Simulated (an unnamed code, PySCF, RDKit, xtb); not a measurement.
# Solving C3H2FO+, step by step

Given the formula C3H2FO+ (charge +1) and nothing else, which arrangement of the atoms is the most stable in the gas at 400 K, and what are its properties?

The funnel: GFN2-xTB relaxations, single points with a density functional, relaxations at BLYP-D3(BJ)/def2-SVP, harmonic vibrations, and a last energy at a higher level. All values are calculated.

4 further runs of the same task are left out: 4 set aside as unsound or not needed.

## (1) Candidates

A program enumerates the bonding patterns with one Lewis structure each (two rings at most, one unusual centre or charged pair), with their diastereomers. O–O, O–halogen and N–halogen bonds and N–N–N chains are not drawn. That gives 48 candidates, of which 2 could not be built in three dimensions.

c026 [C+]#C[C@H](O)F; c035 O=[C+]/C=C\F; c047 F/C=C1\[CH+]O1; c051 F/[C+]=C1/CO1; c070 O[C@]1(F)[C+]=C1; c098 F/C=C1/[CH+]O1; c113 [CH2+]C1=C(F)O1; c150 O[C+]=C=CF; c219 [C+]#COCF; c221 FC1=C2C[O+]12; c226 FC1=CO[CH+]1; c276 FCC1=[C+]O1; c278 O=C/[C+]=C/F; c285 F[C@@H]1C2=C[O+]21; c299 FC1=[C+]OC1; c309 OC1=[C+][C@@H]1F; c332 O=C/[C+]=C\F; c392 F[C@@]12[CH+][C@@H]1O2; c423 F[C@]12C[C+]1O2; c456 FC1=[C+]CO1; c460 O=C1[CH+][C@@H]1F; c502 O=C/C=[C+]/F; c508 O=C=[C+]CF; c511 O=[C+]/C=C/F; c530 [CH2+]OC#CF; c538 F[C@]12C=C1[OH+]2; c580 F[C+]1[C@H]2O[C@@H]12; c645 F[C@H]1[C+]2O[C@@H]21; c666 F[C@@H]1[C+]2O[C@@H]21; c677 FC1=C2[OH+][C@H]12; c678 [CH+]=C1O[C@@H]1F; c681 FC1=C[CH+]O1; c704 [CH2+]C(F)=C=O; c724 F[C@@H]1C=[C+]O1; c735 C=[C+]C(=O)F; c743 Oc1[cH+]c1F; c747 O=C1C[C+]1F; c790 [CH+]=C=C(O)F; c816 [CH+]=CC(=O)F; c847 O=C/C=[C+]\F; and 6 more.

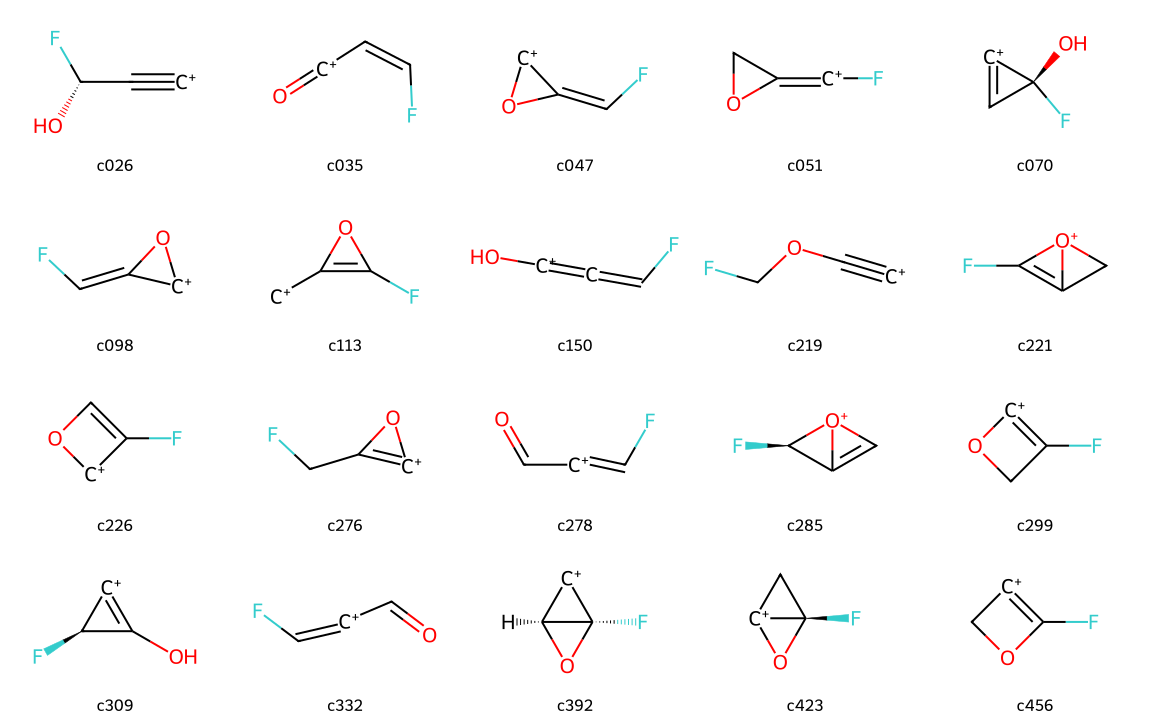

Structural formulas of the candidates (the first 20).

Candidates are built by distance geometry, with a force field where one applies, in up to four conformers (letters a to d). 16 starts with atoms placed at random are added, to find patterns that the rules miss.

## (2) First filter: tight binding

All 68 starts are relaxed the same way. One of them, c704a (enumerated, embedded by distance geometry and MMFF94), in full:

Input file start.xyz:

```xyz
7
c704a
C     -0.972571     0.763042     0.565402
C      0.292988     1.426169     0.730543
C      1.411119     0.789352     0.961909
F      0.309806     2.769710     0.562040
O      2.414763     0.196166     1.200740
H     -1.037053    -0.297633     0.606767
H     -1.828236     1.346741     0.303567
```

On the command line:

```
xtb start.xyz --gfn 2 --opt --chrg 1
```

Log, cut to the lines that bear on the results:

```text
* xtb version 6.7.1
[...]
          :  # basis functions                  22          :
[...]
          :  # electrons                        26          :
[...]
          :  Hamiltonian                  GFN2-xTB          :
[...]
          :  net charge                          1          :
          :  unpaired electrons                  0          :
[...]
   *** convergence criteria satisfied after 13 iterations ***
[...]
   *** GEOMETRY OPTIMIZATION CONVERGED AFTER 9 ITERATIONS ***
[...]
   *** convergence criteria satisfied after 3 iterations ***
[...]
         ::                     SUMMARY                     ::
         :::::::::::::::::::::::::::::::::::::::::::::::::::::
         :: total energy             -15.658728109872 Eh    ::
         :: gradient norm              0.000548255557 Eh/a0 ::
         :: HOMO-LUMO gap              2.787588716808 eV    ::
         ::.................................................::
         :: SCC energy               -15.859453127234 Eh    ::
         :: -> isotropic ES            0.156922539932 Eh    ::
         :: -> anisotropic ES         -0.011449775705 Eh    ::
         :: -> anisotropic XC          0.003325293372 Eh    ::
         :: -> dispersion             -0.002529607700 Eh    ::
         :: repulsion energy           0.200725017362 Eh    ::
         :: add. restraining           0.000000000000 Eh    ::
         :: total charge               1.000000000000 e     ::
         :::::::::::::::::::::::::::::::::::::::::::::::::::::
[...]
        13        2.0000           -0.6990791             -19.0229 (HOMO)
        14                         -0.5966371             -16.2353 (LUMO)
[...]
          | TOTAL ENERGY              -15.658728109872 Eh   |
          | GRADIENT NORM               0.000548255557 Eh/α |
          | HOMO-LUMO GAP               2.787588716808 eV   |
           -------------------------------------------------
[...]
```

## (3) What the search left

68 of the 68 relaxations converged; 20 ended on a minimum already found. 48 distinct structures remain, the lowest 22 here:

| label | start | SMILES after | spin | energy (kcal/mol) | note |
| --- | --- | --- | --- | --- | --- |
| c460a | drawn | [O+]#C/C=C\F | singlet | 0.0 | bonds changed |
| c278a | drawn | [O+]#C/C=C/F | singlet | 0.6 | bonds changed |
| c070a | drawn | [CH+]=C=C(O)F | singlet | 19.1 | bonds changed |
| c156 | random and drawn | [CH2+]C(F)=C=O | singlet | 19.3 |  |
| c788 | random and drawn | O[C+]=C=CF | singlet | 19.5 |  |
| c309a | drawn | O[C+]=C=CF | singlet | 19.7 | bonds changed |
| c918 | random and drawn | O[CH+]C#CF | singlet | 22.9 |  |
| c743a | drawn | Oc1[cH+]c1F | singlet | 26.6 |  |
| c975a | drawn and random | C#CO[CH+]F | singlet | 33.7 |  |
| c975b | drawn | C#CO[CH+]F | singlet | 37.4 |  |
| c530a | drawn | [CH2+]OC#CF | singlet | 43.7 |  |
| c985b | drawn | [O][CH][CH][C][F] ‡ | singlet | 50.2 | bonds changed |
| c735a | drawn | C=[C+]C(=O)F | singlet | 51.1 |  |
| c502b | drawn | O=C/C=[C+]/F | singlet | 51.4 |  |
| c113a | drawn | [CH2+]C1=C(F)O1 | singlet | 52.3 |  |
| c847a | drawn | O=C/C=[C+]\F | singlet | 52.5 |  |
| c816b | drawn | [CH+]=CC(=O)F | singlet | 52.7 |  |
| c816a | drawn | [CH+]=CC(=O)F | singlet | 52.9 |  |
| c681a | drawn | [F][C]1[CH][CH][O]1 ‡ | singlet | 53.2 |  |
| c508a | drawn | O=C=[C+]CF | singlet | 55.6 |  |
| c098a | drawn | F/C=C1/[CH+]O1 | singlet | 59.7 |  |
| c047a | drawn | F/C=C1\[CH+]O1 | singlet | 60.1 |  |

‡ marks the bonded skeleton alone, with all bonds drawn single: no Lewis structure was assigned that passes a check against the bond lengths.

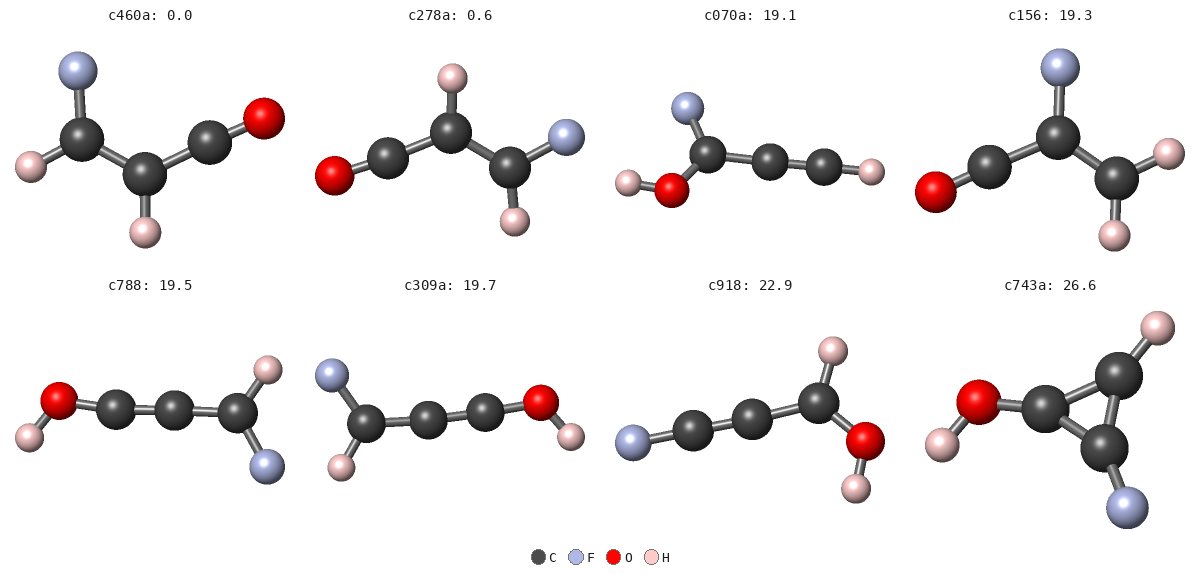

The 8 lowest minima that did not fall apart, with their GFN2-xTB energies in kcal/mol.

## (4) Second filter: single points

A choice of the minima (the low ones first, few conformers of a pattern, up to a cap) and the lowest that fell apart get a single point at r2SCAN-D4/def2-SVP on the tight-binding geometry, and one at HF/STO-3G for comparison. The lowest singlets are also tried as triplets at the same geometry (label ending in t). The first, c460a:

Input file input.yaml:

```yaml
crystal:
  periodic: [false, false, false]
  atoms:
    - symbol: C
      position_ang: [0.806675, 2.158542, 0.816658]
    - symbol: C
      position_ang: [0.510360, 0.869180, 0.491537]
    - symbol: C
      position_ang: [-0.668946, 0.240901, 0.752731]
    - symbol: F
      position_ang: [-1.643603, 0.827264, 1.350045]
    - symbol: O
      position_ang: [1.090060, 3.210232, 1.066367]
    - symbol: H
      position_ang: [1.304042, 0.323207, -0.018591]
    - symbol: H
      position_ang: [-0.867745, -0.793953, 0.476347]
basis:
  gaussian: {orbitals: def2-SVP}
total_charge: 1
hamiltonian: {xc: {name: r2SCAN}, dispersion: d4}
scf: {lower_state_search: "off"}
```

On the command line:

```
dft run input.yaml --threads 1 --pin off --max-ram 2610MiB --events-out events.jsonl --progress --plain --runs-dir runs
```

Log, cut to the lines that bear on the results:

```text
Warning: RAYON_NUM_THREADS=1 ignored (pool sized by the plan → 1); use --threads N
Functional definition: r2SCAN
  name "r2SCAN"
[...]
881 factors; their error is unknown
[...]
mean field -7887.85320791 eV, -289.8732588117 hartree, gradient 1.8e-6 eV, S^2 0.000000; 0 other end points of the search recorded, 0 dependent functions left out
reference -7887.85321336 eV, -289.8732590122 hartree; 18, 18 occupied and 62, 62 virtual orbitals, 881 factors
Total energy: -7887.87605248 eV, -289.8740983342 hartree
Checks for a lower state left out: stability, starts, cluster_reference, orbital_swaps, neighbouring_geometries, increment
```

Run time: 3.3 s. Hardware: 1 thread of Intel Xeon at 2.50GHz (Skylake/Cascade Lake), shared host.

Relative energies in kcal/mol, each column from its lowest structure that stays in one piece:

| label | SMILES | spin | GFN2-xTB | HF/STO-3G | r2SCAN-D4/def2-SVP |
| --- | --- | --- | --- | --- | --- |
| c460a | [O+]#C/C=C\F | singlet | 0.0 | 0.0 | 0.0 |
| c278a | [O+]#C/C=C/F | singlet | 0.6 | 1.2 | 0.8 |
| c156 | [CH2+]C(F)=C=O | singlet | 19.3 | 17.4 | 19.1 |
| c070a | [CH+]=C=C(O)F | singlet | 19.1 | 29.7 | 29.8 |
| c788 | O[C+]=C=CF | singlet | 19.5 | 44.3 | 39.9 |
| c309a | O[C+]=C=CF | singlet | 19.7 | 45.1 | 40.4 |
| c918 | O[CH+]C#CF | singlet | 22.9 | 40.6 | 44.0 |
| c460at | [O+]#C/C=C\F | triplet | – | – | 81.8 |
| c156t | [CH2+]C(F)=C=O | triplet | – | – | 86.3 |
| c848 | [CH2][C][C][O].[F] ‡ | singlet | 85.2 | 147.6 | 132.3 |

‡ marks the bonded skeleton alone, with all bonds drawn single: no Lewis structure was assigned that passes a check against the bond lengths.

## (5) Relaxing the best candidates

3 candidates are relaxed at BLYP-D3(BJ)/def2-SVP (chosen among the lowest in one piece). The first, c460a:

Edit input.yaml of step 4 so:

```diff
@@ -20,3 +20,4 @@
 total_charge: 1
-hamiltonian: {xc: {name: r2SCAN}, dispersion: d4}
-scf: {lower_state_search: "off"}
+hamiltonian: {xc: {name: BLYP}, dispersion: d3bj}
+scf: {lower_state_search: off}
+relax: {f_tol: 0.003}
```

On the command line:

```
dft run input.yaml --threads 1 --pin off --max-ram 2610MiB --events-out events.jsonl --progress --plain --runs-dir runs
```

Log, cut to the lines that bear on the results:

```text
Warning: RAYON_NUM_THREADS=1 ignored (pool sized by the plan → 1); use --threads N
[...]
Functional definition: BLYP
  name "BLYP"
[...]
881 factors; their error is unknown
[...]
mean field -7890.62234740 eV, -289.9750228109 hartree, gradient 1.2e-6 eV, S^2 0.000000; 0 other end points of the search recorded, 0 dependent functions left out
[...]
reference -7890.62257908 eV, -289.9750313252 hartree; 18, 18 occupied and 62, 62 virtual orbitals, 881 factors
[...]
Atom 3 at    -1.630102     0.872434     1.360476 Å, force    -0.000527    -0.000156    -0.000173 eV/Å
Atom 4 at     1.044971     3.241448     1.094762 Å, force    -0.000102     0.000225     0.000328 eV/Å
Atom 5 at     1.342627     0.288122    -0.046286 Å, force     0.000601     0.000552     0.000052 eV/Å
Atom 6 at    -0.894831    -0.808347     0.481859 Å, force    -0.000448    -0.000168    -0.000435 eV/Å
Dipole moment:     0.314618    -0.474563    -0.291467 e Å
Checks for a lower state left out: stability, starts, cluster_reference, orbital_swaps, neighbouring_geometries, increment
```

Wall time 21 s (1 thread of Intel Xeon at 2.50GHz (Skylake/Cascade Lake), shared host).

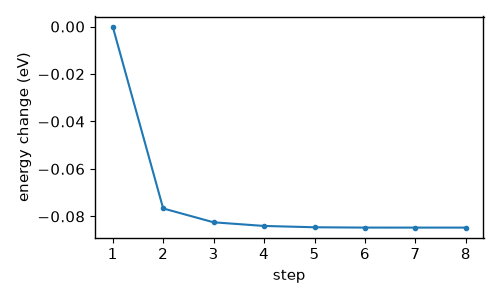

Energy along the run, all evaluated steps.

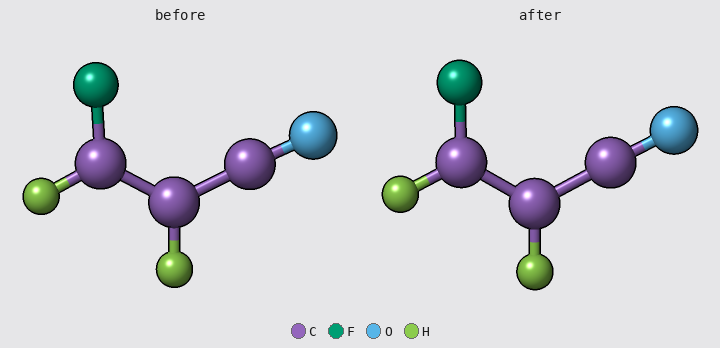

Before and after, at one scale.

After the run. Bond lengths: C1–C2 1.389 Å, C2–C3 1.381 Å, C3–F4 1.298 Å, C1–O5 1.142 Å, C2–H6 1.105 Å, C3–H7 1.106 Å. Angles: C1–C2–C3 122.0°, C2–C1–O5 178.6°, C2–C3–F4 122.0°, C1–C2–H6 117.0°, C3–C2–H6 121.0°, C2–C3–H7 122.6°, F4–C3–H7 115.4°.

## (6) The relaxed candidates

| label | spin | r2SCAN-D4/def2-SVP (kcal/mol) | BLYP-D3(BJ)/def2-SVP, relaxed (kcal/mol) | time |
| --- | --- | --- | --- | --- |
| c460a | singlet | 0.0 | 0.0 | 21 s |
| c278a | singlet | 0.8 | 0.4 | 23 s |
| c156 | singlet | 19.1 | 17.5 | 26 s |

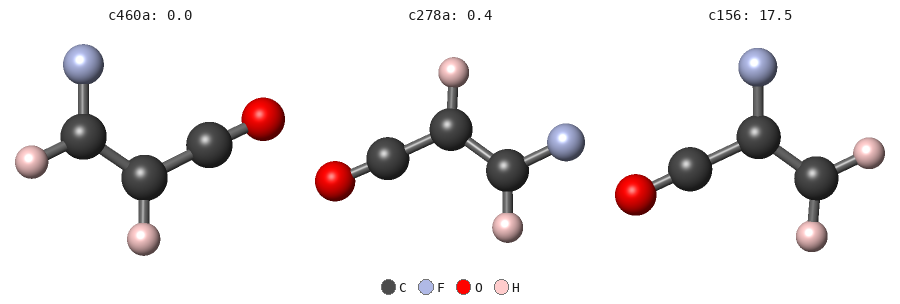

The relaxed structures, with energies at BLYP-D3(BJ)/def2-SVP in kcal/mol.

## (7) Are they minima? Harmonic frequencies

The lowest few in one piece go on as finalists. Harmonic vibrations at BLYP-D3(BJ)/def2-SVP test each finalist and give the zero-point energy and the thermal terms. The first, c460a:

Input file input.yaml:

```yaml
basis:
  gaussian:
    orbitals: def2-SVP
crystal:
  periodic: [false, false, false]
  atoms:
    - {symbol: C, position_ang: [0.802695, 2.160181, 0.819413]}
    - {symbol: C, position_ang: [0.537873, 0.841652, 0.471161]}
    - {symbol: C, position_ang: [-0.672390, 0.239884, 0.753709]}
    - {symbol: F, position_ang: [-1.630102, 0.872434, 1.360476]}
    - {symbol: O, position_ang: [1.044971, 3.241448, 1.094762]}
    - {symbol: H, position_ang: [1.342627, 0.288122, -0.046286]}
    - {symbol: H, position_ang: [-0.894831, -0.808347, 0.481859]}
phonons: {}
total_charge: 1
hamiltonian:
  xc: {name: BLYP}
  dispersion: d3bj
scf:
  lower_state_search: off
```

On the command line:

```
dft run input.yaml --threads 1 --pin off --max-ram 2610MiB --events-out events.jsonl --progress --plain --runs-dir runs
```

Log, cut to the lines that bear on the results:

```text
Warning: RAYON_NUM_THREADS=1 ignored (pool sized by the plan → 1); use --threads N
Functional definition: BLYP
  name "BLYP"
[...]
881 factors; their error is unknown
[...]
mean field -7890.70806753 eV, -289.9781729679 hartree, gradient 2.3e-6 eV, S^2 0.000000; 0 other end points of the search recorded, 0 dependent functions left out
[...]
reference -7890.70830008 eV, -289.9781815139 hartree; 18, 18 occupied and 62, 62 virtual orbitals, 881 factors
[...]
Atom 5 at     1.342627     0.288122    -0.046286 Å, force     0.000606     0.000556     0.000051 eV/Å
Atom 6 at    -0.894831    -0.808347     0.481859 Å, force    -0.000443    -0.000153    -0.000432 eV/Å
Dipole moment:     0.314617    -0.474564    -0.291467 e Å
Vibrations: 138.99 276.05 436.14 595.86 697.93 753.74 954.33 965.44 1082.52 1267.43 1378.98 1582.43 2250.36 3084.65 3113.74 cm⁻¹, zero-point energy 1.151726 eV
Checks for a lower state left out: stability, starts, cluster_reference, orbital_swaps, neighbouring_geometries, increment
```

It took 89 s on 1 thread of Intel Xeon at 2.50GHz (Skylake/Cascade Lake), shared host.

## (8) Zero-point energy and free-energy terms

At 400 K and 1 atm, ideal gas, rigid rotor and harmonic oscillator:

| label | SMILES | spin | point group | lowest mode (cm⁻¹) | zero-point (kcal/mol) | G − E (kcal/mol) |
| --- | --- | --- | --- | --- | --- | --- |
| c460a | [O+]#C/C=C\F | singlet | Cs | 139 | 26.6 | 1.6 |
| c278a | [O+]#C/C=C/F | singlet | Cs | 171 | 26.4 | 1.5 |
| c156 | [CH2+]C(F)=C=O | singlet | Cs | 170 | 25.8 | 0.8 |

## (9) Energies at the top level

Single points at CCSD(T)/def2-SVP + MP2/def2-TZVPP - MP2/def2-SVP on the refined geometries decide the order.

c460a, CCSD(T)/def2-SVP:

Input file input.yaml:

```yaml
crystal:
  periodic: [false, false, false]
  atoms:
    - symbol: C
      position_ang: [0.802695, 2.160181, 0.819413]
    - symbol: C
      position_ang: [0.537873, 0.841652, 0.471161]
    - symbol: C
      position_ang: [-0.672390, 0.239884, 0.753709]
    - symbol: F
      position_ang: [-1.630102, 0.872434, 1.360476]
    - symbol: O
      position_ang: [1.044971, 3.241448, 1.094762]
    - symbol: H
      position_ang: [1.342627, 0.288122, -0.046286]
    - symbol: H
      position_ang: [-0.894831, -0.808347, 0.481859]
basis:
  gaussian: {orbitals: def2-SVP}
total_charge: 1
correlation: {method: ccsd_t, frozen_orbitals: {F: 1, O: 1, H: 0, C: 1}}
```

On the command line:

```
dft run input.yaml --threads 1 --pin off --max-ram 2610MiB --events-out events.jsonl --progress --plain --runs-dir runs
```

Log, cut to the lines that bear on the results:

```text
Warning: RAYON_NUM_THREADS=1 ignored (pool sized by the plan → 1); use --threads N
Functional definition: HF
  name "HF"
[...]
800 factors; integrals over basis functions are off by at most 1.2e-3 eV
[...]
mean field -7850.95787003 eV, -288.5173801531 hartree, gradient 1.5e-6 eV, S^2 0.000000; 0 other end points of the search recorded, 0 dependent functions left out
5 core orbitals not correlated: weight in the atoms' cores, before any rotation towards them, 1.000 or more for the frozen orbitals, at most 0.000 for the correlated occupied ones
reference -7850.95787003 eV, -288.5173801531 hartree; 13, 13 occupied and 62, 62 virtual orbitals, 800 factors
second order -20.01458431 eV of doubles, -0.00000000 eV of singles
cycle   1  -19.63785023 eV  change    3.8e-1 eV  update   1.4e-1
[...]
cycle  11  -20.45723405 eV  change    1.7e-5 eV  update   1.3e-5
perturbative correction -0.76290384 eV, -0.0280361988 hartree
Total energy: -7872.17800792 eV, -289.2972058371 hartree
```

Wall time 11 s (1 thread of Intel Xeon at 2.50GHz (Skylake/Cascade Lake), shared host).

## (10) c460a at MP2/def2-TZVPP

Input file input.yaml:

```yaml
crystal:
  periodic: [false, false, false]
  atoms:
    - {symbol: C, position_ang: [0.802695, 2.160181, 0.819413]}
    - {symbol: C, position_ang: [0.537873, 0.841652, 0.471161]}
    - {symbol: C, position_ang: [-0.672390, 0.239884, 0.753709]}
    - {symbol: F, position_ang: [-1.630102, 0.872434, 1.360476]}
    - {symbol: O, position_ang: [1.044971, 3.241448, 1.094762]}
    - {symbol: H, position_ang: [1.342627, 0.288122, -0.046286]}
    - {symbol: H, position_ang: [-0.894831, -0.808347, 0.481859]}
basis:
  gaussian:
    orbitals: def2-TZVPP
total_charge: 1
correlation:
  method: mp2
  frozen_orbitals: {F: 1, O: 1, H: 0, C: 1}
```

On the command line:

```
dft run input.yaml --threads 1 --pin off --max-ram 2610MiB --events-out events.jsonl --progress --plain --runs-dir runs
```

Log, cut to the lines that bear on the results:

```text
Warning: RAYON_NUM_THREADS=1 ignored (pool sized by the plan → 1); use --threads N
Functional definition: HF
  name "HF"
[...]
1161 factors; integrals over basis functions are off by at most 8.9e-4 eV
[...]
mean field -7860.48820911 eV, -288.8676136544 hartree, gradient 2.3e-6 eV, S^2 0.000000; 0 other end points of the search recorded, 0 dependent functions left out
5 core orbitals not correlated: weight in the atoms' cores, before any rotation towards them, 1.000 or more for the frozen orbitals, at most 0.000 for the correlated occupied ones
reference -7860.48820911 eV, -288.8676136544 hartree; 13, 13 occupied and 165, 165 virtual orbitals, 1161 factors
second order -24.83523050 eV of doubles, -0.00000000 eV of singles
Total energy: -7885.32343961 eV, -289.7802915414 hartree
```

Wall time 9.6 s (1 thread of Intel Xeon at 2.50GHz (Skylake/Cascade Lake), shared host).

(Part 1 of 2 ends here.)
